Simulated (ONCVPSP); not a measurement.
# Pseudopotential generation for Si: ONCV, PBEsol

Aim: build the potential from the settings below, then test how well it stands in for the atom: other configurations, scattering, ghost states and the plane-wave cutoff that it needs.

Program: ONCVPSP 4.0.1.1 (patched build). Reference atom: PBEsol, scalar-relativistic, spherical and spin-unpolarised. All values are calculated.

## (1) Starting point

Typed settings, in words:

| Item | Value |
| --- | --- |
| element | silicon (Si, Z = 14) |
| type | optimised norm-conserving Vanderbilt (ONCV) |
| frozen core | [He] |
| valence charge | 12 |
| reference configuration | 2s2 2p6 3s2 3p2 |
| partial waves | 2s+3s: rc 0.75 bohr, ncon 3, nbas 6, qcut 13.3 1/bohr, 2 projectors; 2p+3p: rc 1.00 bohr, ncon 3, nbas 7, qcut 15.9 1/bohr, 3 projectors, debl 3.6 Ha; d scattering state at 0.29 Ha: rc 0.95 bohr, ncon 3, nbas 7, qcut 8.9 1/bohr, 1 projector |
| local potential | polynomial inside 0.50 bohr (lpopt 3, dvloc0 4 Ha) |
| core correction | Teter function, fcfact 2, rcfact 1.3 |

The nodes and maxima of the atom's own shells, from an earlier all-electron run, set the scale for the radii.

All-electron outer shells of the reference configuration (PBEsol, scalar-relativistic, ld1.x):

| shell | level (eV) | outermost node (bohr) | outermost maximum (bohr) |
| --- | --- | --- | --- |
| 1s | -1782.33 | – | 0.07 |
| 2s | -139.13 | 0.15 | 0.45 |
| 2p | -95.42 | – | 0.39 |
| 3s | -10.77 | 0.72 | 1.80 |
| 3p | -4.06 | 0.72 | 2.17 |

## (2) Generating the potential

Si.dat reads:

```
# ATOM AND REFERENCE CONFIGURATION
# atsym  z   nc   nv     iexc    psfile
  Si 14.00    1    4  -116133      upf
#
#   n    l    f
    1    0    2.00
    2    0    2.00
    2    1    6.00
    3    0    2.00
    3    1    2.00
#
# PSEUDOPOTENTIAL AND OPTIMIZATION
# lmax
    2
#
#   l,   rc,      ep,       ncon, nbas, qcut
    0    0.75    0.00    3    6   13.30
    1    1.00    0.00    3    7   15.90
    2    0.95    0.29    3    7    8.90
#
# LOCAL POTENTIAL
# lloc, lpopt,  rc(5),   dvloc0
    4    3    0.50    4.00
#
# VANDERBILT-KLEINMAN-BYLANDER PROJECTORs
# l, nproj, debl
    0    2    0.70
    1    3    3.60
    2    1    2.30
#
# MODEL CORE CHARGE
# icmod, fcfact, rcfact
    3    2.00    1.30
#
# LOG DERIVATIVE ANALYSIS
# epsh1, epsh2, depsh
   -7.00    5.00    0.04
#
# OUTPUT GRID
# rlmax, drl
    6.00    0.01
#
# TEST CONFIGURATIONS
# ncnf
    4
# nvcnf
#   n    l    f
    4
    2    0    2.00
    2    1    6.00
    3    0    2.00
    3    1    1.00
#
    4
    2    0    2.00
    2    1    6.00
    3    0    2.00
    3    1    0.00
#
    4
    2    0    2.00
    2    1    6.00
    3    0    1.00
    3    1    0.00
#
    4
    2    0    2.00
    2    1    5.00
    3    0    2.00
    3    1    2.00
#
```

Run with:

```sh
$ oncvpsp.x < Si.dat > Si.out
```

What the program wrote to Si.out (without the consistency checks and plot data):

```text
ONCVPSP  (Optimized Norm-Conservinng Vanderbilt PSeudopotential)
scalar-relativistic version 4.0.1.1, modified

#   n    l    f        energy (Ha)
    1    0    2.00    -6.5499530E+01
    2    0    2.00    -5.1128559E+00
    2    1    6.00    -3.5067963E+00
    3    0    2.00    -3.9574212E-01
    3    1    2.00    -1.4909905E-01

Reference configufation results
  iterations    28
  all-electron total energy (Ha)   -2.89298588D+02

Begin loop to  construct optimized pseudo wave functions
and semi-local pseudopoentials for all angular momenta

Calculating optimized projector #   1

 for l=   0

    Fraction of norm inside rc  0.797900
    Optimizing pswf for qcut=  13.32 a_B^-1,  ecut=  88.75 Ha
    Residual kinetic energy error=  3.62D-05 Ha

    Energy error per electron        Cutoff
         Ha          eV             Ha
         0.01000     0.27211       41.36
         0.00100     0.02721       65.88
         0.00010     0.00272       81.04
         0.00001     0.00027      179.34

Calculating optimized projector #   2

 for l=   0

    Fraction of norm inside rc  0.035082
    Optimizing pswf for qcut=  13.32 a_B^-1,  ecut=  88.75 Ha
    Residual kinetic energy error=  1.19D-05 Ha

    Energy error per electron        Cutoff
         Ha          eV             Ha
         0.01000     0.27211       17.30
         0.00100     0.02721       51.36
         0.00010     0.00272       73.27
         0.00001     0.00027       90.40

   Wellstate for l =  1  n =  5
     eigenvalue =   3.4509
     asymptotic potential =   3.9509
     half-point radius =  2.9834

Calculating optimized projector #   1

 for l=   1

    Fraction of norm inside rc  0.934771
    Optimizing pswf for qcut=  15.90 a_B^-1,  ecut= 126.34 Ha
    Residual kinetic energy error=  2.06D-07 Ha

    Energy error per electron        Cutoff
         Ha          eV             Ha
         0.01000     0.27211       74.30
         0.00100     0.02721       89.39
         0.00010     0.00272      101.68
         0.00001     0.00027      111.64

Calculating optimized projector #   2

 for l=   1

    Fraction of norm inside rc  0.028409
    Optimizing pswf for qcut=  15.90 a_B^-1,  ecut= 126.34 Ha
    Residual kinetic energy error=  4.99D-08 Ha

    Energy error per electron        Cutoff
         Ha          eV             Ha
         0.01000     0.27211       56.03
         0.00100     0.02721       76.47
         0.00010     0.00272       92.82
         0.00001     0.00027      105.73

Calculating optimized projector #   3

 for l=   1

    Fraction of norm inside rc  0.054178
    Optimizing pswf for qcut=  15.90 a_B^-1,  ecut= 126.34 Ha
    Residual kinetic energy error=  5.31D-07 Ha

    Energy error per electron        Cutoff
         Ha          eV             Ha
         0.01000     0.27211       66.66
         0.00100     0.02721       86.65
         0.00010     0.00272      102.26
         0.00001     0.00027      114.25

   Wellstate for l =  2  n =  3
     eigenvalue =   0.2900
     asymptotic potential =   0.7900
     half-point radius =  4.7047

Calculating optimized projector #   1

 for l=   2

    Fraction of norm inside rc  0.015781
    Optimizing pswf for qcut=   8.91 a_B^-1,  ecut=  39.68 Ha
    Residual kinetic energy error=  7.12D-05 Ha

    Energy error per electron        Cutoff
         Ha          eV             Ha
         0.01000     0.27211       11.64
         0.00100     0.02721       25.13
         0.00010     0.00272       37.64
         0.00001     0.00027      165.95

Construct Vanderbilt / Kleinmman-Bylander projectors

B matrix Hermiticity error, ll=   0
   1   2    5.4072E-04

  Orthonormal projector coefficients  1.4969E+01  3.0536E+00

B matrix Hermiticity error, ll=   1
   1   2    2.4496E-04
   1   3    5.5373E-04
   2   3   -8.5133E-05

  Orthonormal projector coefficients -1.3414E+01 -5.8188E+00 -1.1148E+00

Model core correction analysis
  based on d2Exc/dn_idn_j

d2excae - all-electron derivatives

   -8.280861D-02   -7.544122D-02   -4.800595D-03   -2.404079D-03
   -7.544237D-02   -8.228407D-02   -5.227017D-03   -3.240764D-03
   -4.800479D-03   -5.226923D-03   -3.665995D-02   -2.823324D-02
   -2.404175D-03   -3.240918D-03   -2.823480D-02   -2.737743D-02

d2excps - pseudofunction derivatives with no core correction

   -8.357612D-02   -7.934275D-02   -5.182635D-03   -2.815657D-03
   -7.934336D-02   -8.170100D-02   -5.320978D-03   -3.175130D-03
   -5.182906D-03   -5.320887D-03   -3.669702D-02   -2.825326D-02
   -2.815808D-03   -3.175295D-03   -2.825481D-02   -2.737466D-02

rms 2nd derivative error    1.414836E-03

rmatch, rhocmatch    0.1944  103.0585

Teter function model core charge with specified parameters

d2excps - pseudofunction derivatives with core correction

   -7.901170D-02   -7.863073D-02   -4.787309D-03   -2.773353D-03
   -7.863055D-02   -8.116371D-02   -5.263498D-03   -3.146905D-03
   -4.787147D-03   -5.263408D-03   -3.666270D-02   -2.824980D-02
   -2.773455D-03   -3.147078D-03   -2.825136D-02   -2.737316D-02

rms 2nd derivative error    1.506301E-03

Pseudoatom total energy  -99.760363

Diagnostic tests using Vanderbilt-Kleinman-Bylander pseudopotentials
  1 or more projectors used as specified by nproj input data

   l    rcore       rmatch      e in        delta e   norm test  slope test

   0   0.7514185   0.7742332  -5.1128559   0.0000235   1.0001937   1.0002382
   0   0.7514185   0.7742332  -0.3957421   0.0000198   1.0001298   1.0001110

   1   1.0013478   1.0317509  -3.5067963  -0.0000120   1.0001691   1.0001789
   1   1.0013478   1.0317509  -0.1490990   0.0000096   1.0000652   1.0000692
   1   1.0013478   1.0317509   3.4509010   0.0000725   1.0003149   1.0003149

   2   0.9545553   0.9835377   0.2900000  -0.0003710   1.0000178   1.0000178

 Testing for bound ghosts
   n   l    E NL Schr. Eq   E Basis Diag.   E Cutoff

   1   0       -5.112832       -5.112112    224.42
   2   0       -0.395722        0.483045    224.42

   2   1       -3.506808       -3.506757    302.82
   3   1       -0.149089        0.223112    302.82

 Testing for highly-localized positive-energy ghosts
       l    <radius>/rc     E Basis Diag.   E Cutoff

Test configuration 0

   n   l     f        eae           eps        diff
   1   0  2.0000  -65.49952994
   2   0  2.0000   -5.11285586   -5.11283240    2.35D-05
   2   1  6.0000   -3.50679635   -3.50680830   -1.20D-05
   3   0  2.0000   -0.39574212   -0.39572228    1.98D-05
   3   1  2.0000   -0.14909905   -0.14908947    9.58D-06

    Total energies and differences
      AE_ref= -2.89298588D+02  AE_tst= -2.89298588D+02  dif=  0.00D+00
      PS_ref= -9.97603630D+01  PS_tst= -9.97603630D+01  dif= -5.97D-13
      PSP excitation error=  5.97D-13

Test configuration 1

   n   l     f        eae           eps        diff
   1   0  2.0000  -65.85509005
   2   0  2.0000   -5.46168358   -5.46148508    1.99D-04
   2   1  6.0000   -3.85617563   -3.85540177    7.74D-04
   3   0  2.0000   -0.69776342   -0.69773578    2.76D-05
   3   1  1.0000   -0.42727566   -0.42723078    4.49D-05

    Total energies and differences
      AE_ref= -2.89298588D+02  AE_tst= -2.89015148D+02  dif=  2.83D-01
      PS_ref= -9.97603630D+01  PS_tst= -9.94769319D+01  dif=  2.83D-01
      PSP excitation error=  9.30D-06

Test configuration 2

   n   l     f        eae           eps        diff
   1   0  2.0000  -66.30401442
   2   0  2.0000   -5.89530211   -5.89488180    4.20D-04
   2   1  6.0000   -4.29091652   -4.28862063    2.30D-03
   3   0  2.0000   -1.04697095   -1.04690764    6.33D-05

    Total energies and differences
      AE_ref= -2.89298588D+02  AE_tst= -2.88428498D+02  dif=  8.70D-01
      PS_ref= -9.97603630D+01  PS_tst= -9.88903493D+01  dif=  8.70D-01
      PSP excitation error=  7.69D-05

Test configuration 3

   n   l     f        eae           eps        diff
   1   0  2.0000  -66.88270714
   2   0  2.0000   -6.44913824   -6.45014391   -1.01D-03
   2   1  6.0000   -4.84567748   -4.84326991    2.41D-03
   3   0  1.0000   -1.44638062   -1.44643028   -4.97D-05

    Total energies and differences
      AE_ref= -2.89298588D+02  AE_tst= -2.87182718D+02  dif=  2.12D+00
      PS_ref= -9.97603630D+01  PS_tst= -9.76445456D+01  dif=  2.12D+00
      PSP excitation error=  5.28D-05

Test configuration 4

   n   l     f        eae           eps        diff
   1   0  2.0000  -66.95124269
   2   0  2.0000   -6.16358405   -6.15870942    4.87D-03
   2   1  5.0000   -4.59874780   -4.55819320    4.06D-02
   3   0  2.0000   -0.81705038   -0.81748764   -4.37D-04
   3   1  2.0000   -0.51518425   -0.51382623    1.36D-03

    Total energies and differences
      AE_ref= -2.89298588D+02  AE_tst= -2.85260146D+02  dif=  4.04D+00
      PS_ref= -9.97603630D+01  PS_tst= -9.57399741D+01  dif=  4.02D+00
      PSP excitation error=  1.81D-02
```

Run time: 4.5 s. Hardware: 1 thread of Neoverse-V1, shared host.

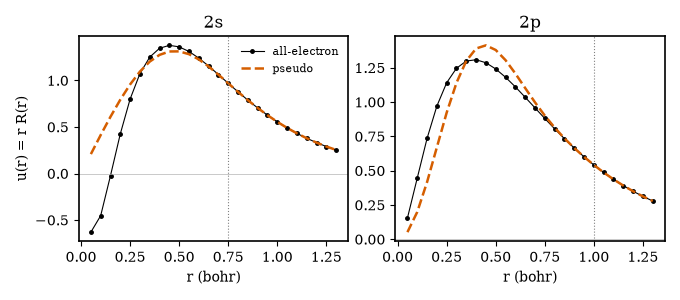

Bound waves of the atom and their pseudo partners (2s, 2p), with the matching radii dotted. The curves join 26 sampled radii.

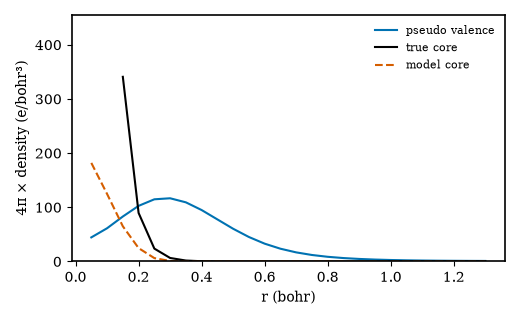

Valence density, true core and model core. The true core is left out near the nucleus, where the program caps it.

## (3) The configuration tests of the same run

Energies count from the reference configuration 2s2 2p6 3s2 3p2; the error is all-electron less pseudo.

```csv
valence configuration,charge,ΔE all-electron (eV),error AE − PS (meV)
2s2 2p6 3s2 3p1,+1,7.713,+0.3
2s2 2p6 3s2 3p0,+2,23.676,+2.1
2s2 2p6 3s1 3p0,+3,57.576,+1.4
2s2 2p5 3s2 3p2,+1,109.893,+493
```

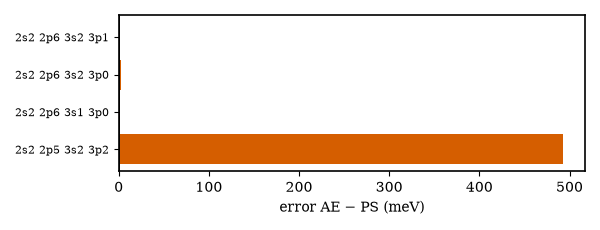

Error of the potential in each test configuration.

## (4) Does it scatter like the atom?

Taken from the files of the generation run. The phase is arctan(r·R′/R) of the radial function R, unwrapped, with energies in Ha. A pole is an energy at which the radial function vanishes at the test radius. The pseudo phase is shifted by a multiple of π to meet the all-electron one at the reference energy. Levels narrower than the energy grid can be missing from the poles. The last column is the largest difference on the grid between −0.5 and +0.5 Ha.

```tsv
channel	radius (bohr)	reference (Ha)	poles AE	poles PS	window around the reference with phases within 0.05 rad (Ha)	largest difference near zero (rad)
s	0.76	-0.40	-1.40	-1.40	the whole range	0.000
p	1.01	-0.15	-2.76	-2.76	the whole range	0.000
d	0.97	0.29	none	none	the whole range	0.000
```

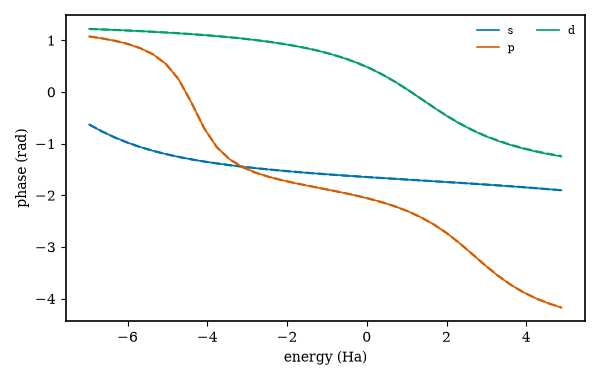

Phases by channel: all-electron solid, pseudo dashed.

## (5) Plane-wave cutoff and ghosts

Read off the output, the cutoffs (Ha) at which the residual kinetic energy of the hardest occupied pseudo-wave falls to 1 and 0.1 mHa per electron: 89 Ha and 102 Ha.

The program's own ghost test: no bound ghost flagged; no localised positive-energy state flagged.

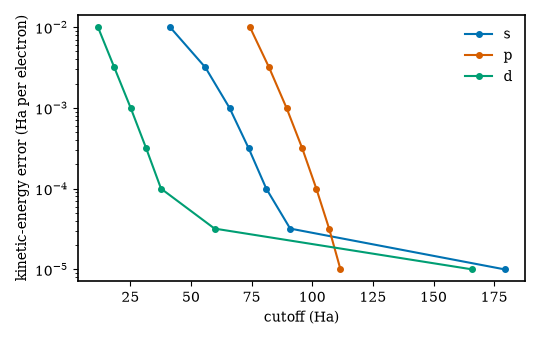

Convergence profile of the first projector's wave in each channel.

## (6) Summary of results

| quantity | value |
| --- | --- |
| cutoffs for 1 and 0.1 mHa per electron, occupied waves | 89 Ha and 102 Ha |
| bound ghosts | none found |
| GHOST(+) flags | none at low energy |
| largest test error (AE − PS) | +493 meV, for 2s2 2p5 3s2 3p2 |
| largest phase difference near zero energy, channels read | 0.000 rad |
| rms error of d²Exc/dn², without and with the model core | 1.41 and 1.51 mHa |

What this shows: The worst unpolarised test, 2s2 2p5 3s2 3p2, is off by 493 meV on 109.9 eV; by total energies transferability rates as poor. That test lies far up in energy; among those under 40 eV, nearer to bonding, the largest error is 2.1 meV. By its cutoff, 89 Ha for the looser tolerance, it is very hard. At the looser tolerance the 2p wave is the slowest; 3p needs 76 Ha. The program's ghost test flags no bound state. Near zero energy the phases of the channels with partial waves agree within 0.001 rad.
